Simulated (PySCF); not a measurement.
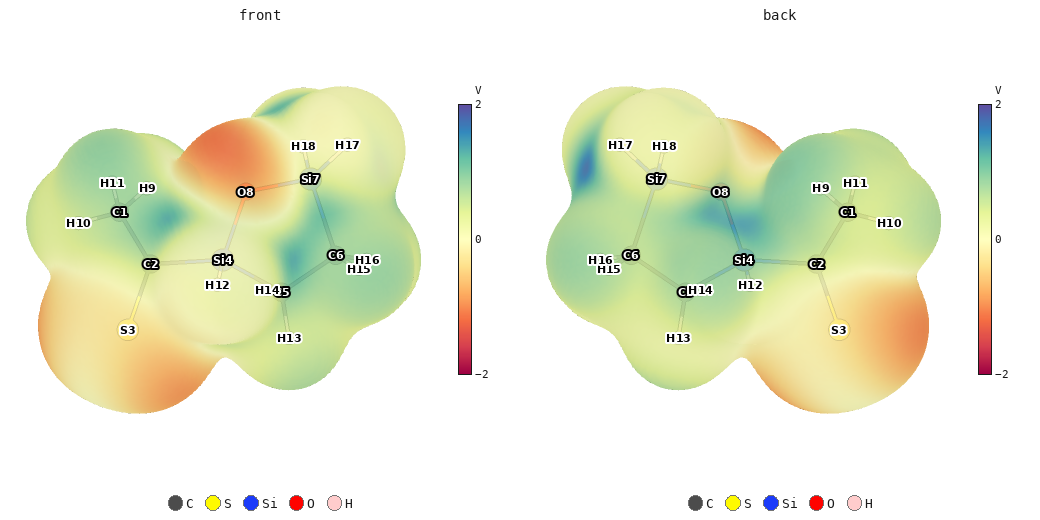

C4H10OSSi2. The electrostatic potential painted on the density surface at 0.002 e/bohr³, seen from the front and from behind; the colour scale runs from red (negative) to blue (positive).

Geometry: PBE0-D3(BJ)/def2-SVP.

Theory: PySCF 2.14.0, CAM-B3LYP/def2-SVPD, SCF density, gas phase.

```yaml
atoms:
  - { symbol: C, position_ang: [2.5632, 0.2091, 0.9975] }
  - { symbol: C, position_ang: [2.0755, -0.5368, -0.1930] }
  - { symbol: S, position_ang: [2.7842, -1.8684, -0.8121] }
  - { symbol: Si, position_ang: [0.5088, -0.0447, -1.1258] }
  - { symbol: C, position_ang: [-0.8659, -1.3337, -0.9223] }
  - { symbol: C, position_ang: [-2.2028, -0.5666, -0.8351] }
  - { symbol: Si, position_ang: [-1.8331, 1.0683, 0.0480] }
  - { symbol: O, position_ang: [-0.2302, 1.2896, -0.4089] }
  - { symbol: H, position_ang: [1.7751, 0.2310, 1.7709] }
  - { symbol: H, position_ang: [3.4810, -0.2302, 1.4128] }
  - { symbol: H, position_ang: [2.7363, 1.2666, 0.7315] }
  - { symbol: H, position_ang: [0.8800, 0.2734, -2.5327] }
  - { symbol: H, position_ang: [-0.8603, -2.0957, -1.7167] }
  - { symbol: H, position_ang: [-0.6641, -1.8702, 0.0213] }
  - { symbol: H, position_ang: [-2.5666, -0.3201, -1.8479] }
  - { symbol: H, position_ang: [-2.9969, -1.1597, -0.3537] }
  - { symbol: H, position_ang: [-2.6738, 2.2146, -0.4028] }
  - { symbol: H, position_ang: [-1.9277, 0.9619, 1.5371] }
```

Question: Where is the surface potential most negative and most positive?

Answer: The most negative region (about −1.1 V) lies over O8, the most positive (about +1.5 V) over Si4 and Si7. O8 is a likely acceptor of a hydrogen bond.

Question: What dipole moment does the calculation give?

Answer: Its dipole moment is 1.85 D.

Cost: the TDDFT CAM-B3LYP/def2-SVPD run behind this (18 atoms in its input) took 4.4 min of wall time on one thread of Arm Neoverse V2, with a peak memory of 1.5 GiB. The host was shared with other jobs, which can slow a run.
